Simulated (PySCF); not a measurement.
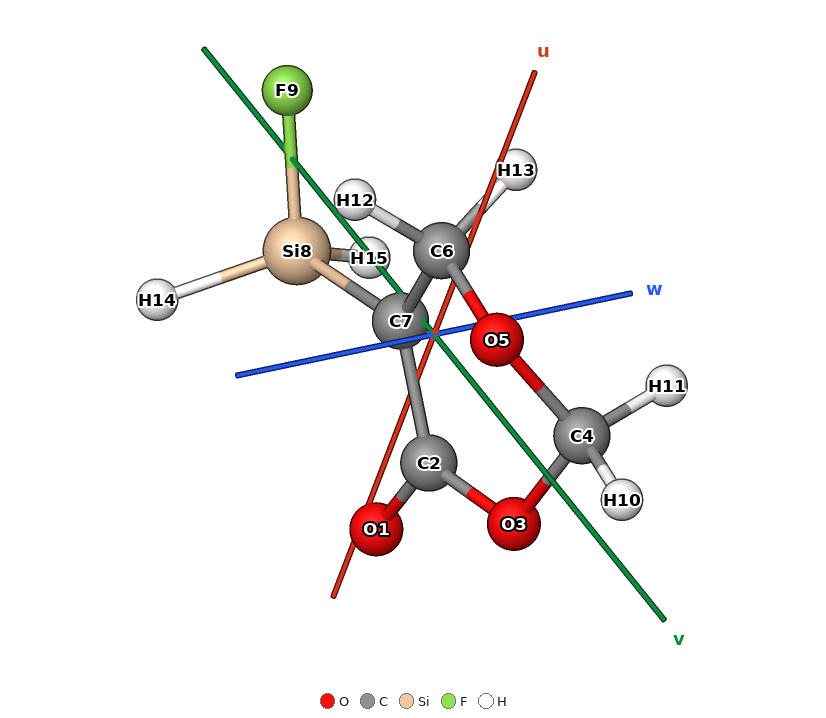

The lines u, v and w are the principal axes of the g tensor. Charge 0, doublet. The geometry was computed by an optimisation with GFN2-xTB. No frequency run is at hand to confirm it as a minimum. Properties computed with UKS B3LYP, pcH-1 on C F H O Si, non-relativistic, mean-field spin-orbit, GIAO (PySCF 2.14.0).

Along which axis does g lie farthest from the free-electron value?

Along u: the shift is 2949 ppm.

Give the principal values and shifts.

| axis | g | shift (ppm) |
| --- | --- | --- |
| u | 2.00527 | 2949 |
| v | 2.00382 | 1500 |
| w | 2.00215 | −166 |

The geometry is semi-empirical. Around Si such bond lengths and angles can be off by a tenth of an ångström or more and by several degrees, and values that hang on the shape move with them.

Timing: the PySCF run behind this (15 atoms in its input) took 97 s of wall time on one thread of Arm Neoverse V2, with a peak memory of 1.1 GiB. The host was shared, so the time is rough.
